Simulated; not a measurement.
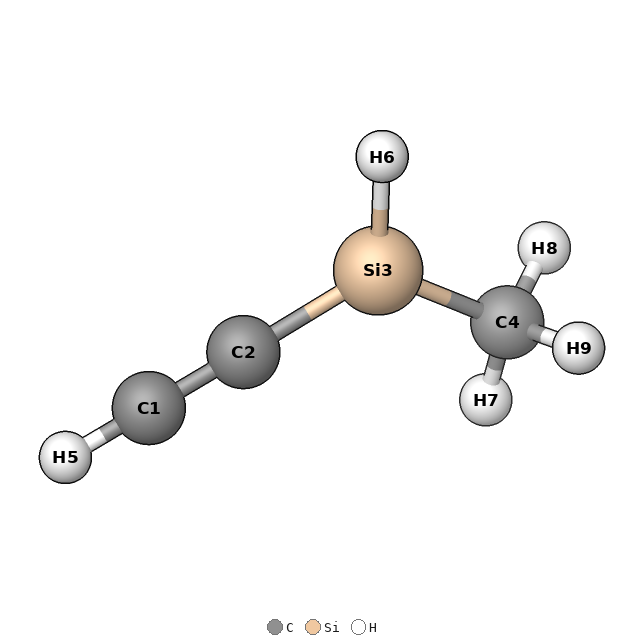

Charge +1, singlet. Computed geometry: PBE-D4/def2-SVP optimisation. No frequency run is at hand to confirm it as a minimum.

What are the angles C2–C1–H5, C1–C2–Si3, C2–Si3–C4, C2–Si3–H6, C4–Si3–H6, Si3–C4–H7, Si3–C4–H8, Si3–C4–H9?

| angle | degrees |
| --- | --- |
| C2–C1–H5 | 180.0 |
| C1–C2–Si3 | 179.2 |
| C2–Si3–C4 | 122.5 |
| C2–Si3–H6 | 116.3 |
| C4–Si3–H6 | 121.2 |
| Si3–C4–H7 | 112.4 |
| Si3–C4–H8 | 109.9 |
| Si3–C4–H9 | 108.2 |

Timing: the run behind this (9 atoms in its input) needed 9 s of wall time on 2 threads of Intel Xeon at 2.3 GHz. The host was shared, and the program was a development build.
